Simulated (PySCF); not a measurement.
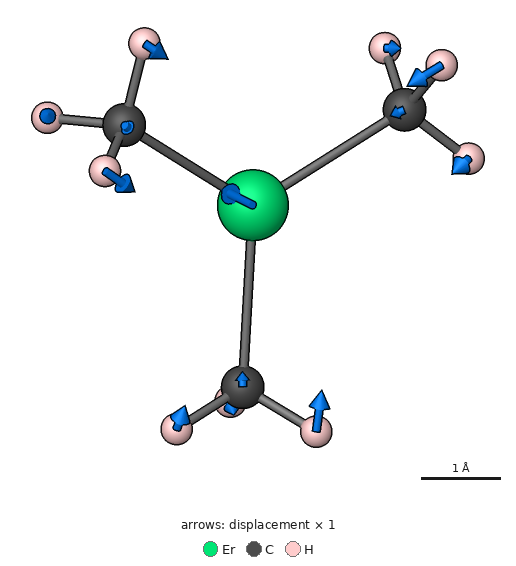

This is a relaxation of C₃H₉Er. The starting structure is drawn; blue arrows show the displacements, at their true length. The two geometries are superimposed by the best rigid fit.

Style: ball-and-stick. Shown at a tilt.

The start is a saddle point found before, displaced along its imaginary mode.

All numbers below come from PySCF 2.14.0, RKS BP86, Er lcecp-1-SVP with ECP57, C def2-SVP, H def2-SVP; non-relativistic Hamiltonian with scalar-relativistic core potentials; density fitting. (symmetry kept (C3))

> What happened in the run?

Over 16 geometry steps the energy falls by 3.78 kcal/mol. The largest force component goes from 0.34 to 0.018 eV/Å. The atom that moves furthest after the best rigid fit is the Er atom (0.84 Å). Largest moves by element: Er 0.84 Å, H 0.57 Å, C 0.21 Å. Among the contacts that change: C–Er 2.378 → 2.347 Å, C–H 1.129 → 1.116 Å. Among the angles between lasting bonds that change: C–Er–C 119.8° → 106.5°, Er–C–H 110.9° → 114.7°, Er–C–H 113.8° → 110.3°.

Cost: the PySCF run behind this (13 atoms in its input) took 1.7 min on 2 threads of Arm Neoverse V1. The host was shared, so the time is rough.
